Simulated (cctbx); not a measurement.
# Bonding in the diffraction of AlRh

AlRh (space group Pm3̄m, No. 221), a = 3.011 Å. Static structure factors of the conventional cell, from a PBE density from GPAW (a 450 eV cutoff and 8 × 8 × 8 k-points), are set against those of free spherical atoms at the same places. The cell and the atoms were relaxed with PBE first. The right panel gives the relative changes of the structure factors for X-rays and for electrons, without the weakest reflections.

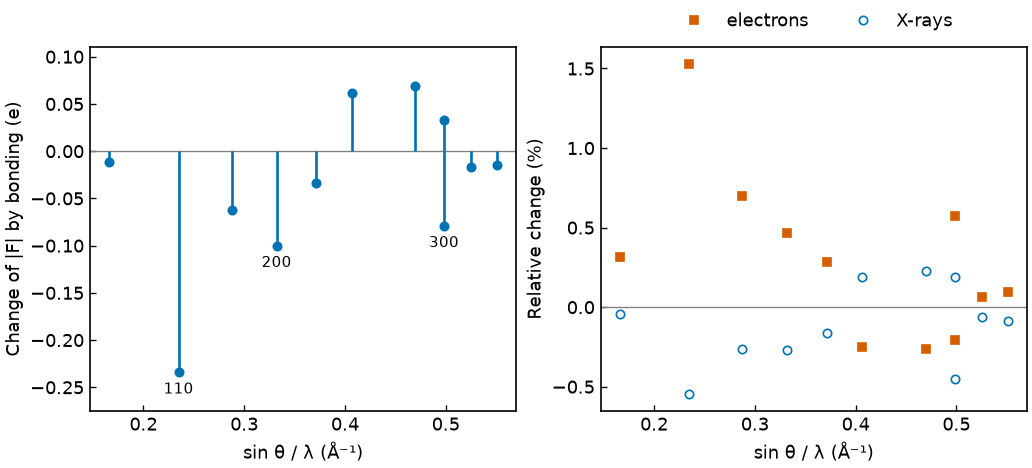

Among the reflections shown the largest change is on 110: |F| goes from 42.71 to 42.47 e, a change of −0.5 %. Electrons feel the nuclei and the electrons together, and at low angles the two nearly cancel, so the same change of density weighs more: for electrons the structure factor of 110 changes by 1.5 %, for X-rays by −0.5 %.

| reflection | d (Å) | free atoms (e) | crystal (e) | change (e) |
| --- | --- | --- | --- | --- |
| 100 | 3.011 | 28.26 | 28.25 | −0.012 |
| 110 | 2.129 | 42.71 | 42.47 | −0.234 |
| 111 | 1.738 | 23.28 | 23.22 | −0.062 |
| 200 | 1.505 | 36.66 | 36.56 | −0.100 |
| 210 | 1.347 | 20.45 | 20.42 | −0.034 |
| 211 | 1.229 | 32.83 | 32.89 | 0.062 |
| 220 | 1.065 | 30.07 | 30.14 | 0.069 |
| 221 | 1.004 | 17.56 | 17.59 | 0.033 |

The run says nothing on whether this crystal structure is the stable one.

Values given without a source come from calculations.

Wall times in the study that this comes from, which may hold more runs than are used here (AlRh), all on 1 thread of Intel Xeon at 2.80GHz (Skylake/Cascade Lake), shared host:

| program | run | level | atoms | k-mesh | cutoff | wall time |
| --- | --- | --- | --- | --- | --- | --- |
| GPAW | SCF and density | PBE | 2 | 8×8×8 | 450 eV | 16 s |
| cctbx | structure factors | – | – | – | – | 0.51 s |

Each time is that of one step. Some steps read the files of earlier runs, which need not all be listed here.
